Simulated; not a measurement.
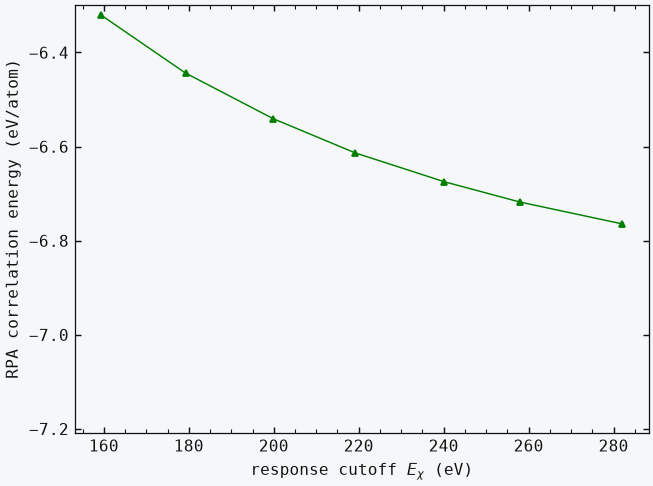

RPA correlation energy at response cutoffs from 159 to 282 eV.
C (Fd-3m, 2 atoms in the cell); RPA correlation and exact exchange on PBE orbitals, hand-made PAW set at its accurate level; cutoff 800 eV, 73 empty bands, 4×4×4 k-mesh.

**What is the value at infinite cutoff, and how much is still missing at the largest one?**

About −7.09 eV per atom by a fit through all points (−7.09 from the last two alone), at the number of bands used. The largest cutoff gives −6.76, so about 330 meV per atom (4.6 %) is still missing. The error falls as the cutoff to the power −3/2.
